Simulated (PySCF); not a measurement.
CH₃FO₂Si, SMILES O=CO[SiH2]F, geometry in Å:

```xyz
8

O      1.4434    -1.0421    -0.5296
C      1.4898     0.0851    -0.1171
O      0.4130     0.7790     0.2317
Si    -1.0821    -0.0404     0.0827
F     -2.1382     1.0592     0.6099
H      2.4221     0.6704     0.0157
H     -1.1231    -1.2044     0.9931
H     -1.3698    -0.3259    -1.3388
```

Simulated rotational absorption lines between 18 and 26 GHz at 2 K: rigid rotor with the equilibrium constants and dipole of one optimised conformer (PBE0-D3(BJ)/def2-SVP, PySCF 2.14.0), commonest isotopes; no centrifugal distortion, hyperfine structure, internal rotation or nuclear-spin weights; lines within 1 MHz of each other are summed. Lines of different type are drawn apart.

> What are the rotational constants, and what kind of rotor is it?

Rotational constants A, B, C = 13.84, 2.347, 2.058 GHz; Ray's κ = −0.95, a near-prolate asymmetric top.

> Which dipole components drive the lines?

|μa|, |μb|, |μc| = 0.28, 0.36, 0.00 D; a-type lines carry 58 % of the intensity in this range.

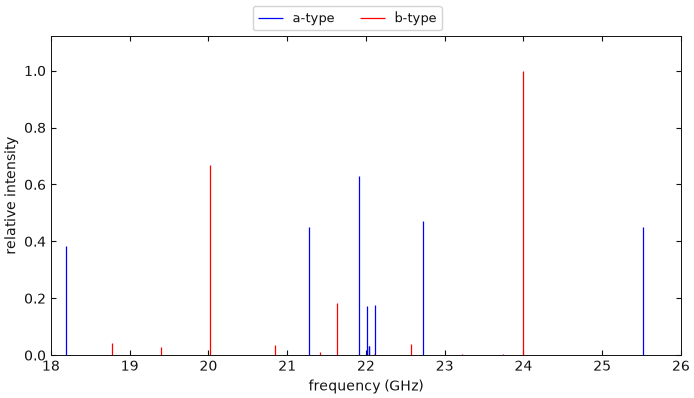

Caveats: coarse grid, loose stop and no frequency check, small forces are noise and the end may be a saddle.

The PBE0-D3(BJ)/def2-SVP geometry optimisation behind this (8 atoms in its input) took 40 s on one thread of Arm Neoverse N1, with a peak memory of 0.38 GiB. The host was shared with other jobs, which can slow a run.
